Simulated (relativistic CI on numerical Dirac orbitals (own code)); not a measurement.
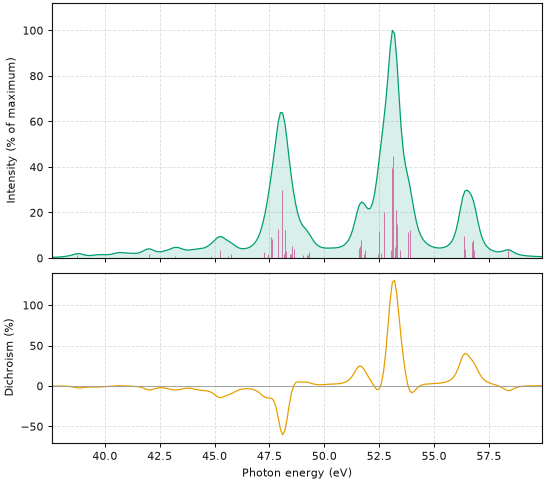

M₂,₃ X-ray absorption of V³⁺, [Ar] 3d², in a field of D3d symmetry with 10Dq = 14,950, Dσ = 510, Dτ = −70 cm⁻¹. Sticks are the strongest transitions, on a scale of their own. Multiplet model: relativistic Dirac–Coulomb–Breit theory, one configuration a step, Slater integrals scaled by 0.8, 10 K, Voigt broadening (Lorentzian 0.48 eV, Gaussian 0.3 eV full widths), computed with a radial Dirac CI code. Dichroism is for the ground state at zero temperature, magnetised by an exchange field of 10 meV on Sz.

Give the peaks, the centroid and the ground-state spin.

Answer. The main maxima lie at 45.3 eV (9), 48.0 eV (64), 51.7 eV (25), 53.1 eV (100) and 56.5 eV (30), heights in % of the largest; the centroid is at 51.1 eV. The ground state has S = 1.00. The circular dichroism (Δm = −1 less Δm = +1) is largest at 53.2 eV, 131 % of the isotropic maximum. The magnetised ground state has ⟨Lz⟩ = 1.25 and ⟨Sz⟩ = −1.00.

Known limits: free-ion energies, so absolute edge positions are off by a few eV from solids; core and valence shell share one n, so the strongest features autoionise and are far broader and can lie several eV off in experiment.
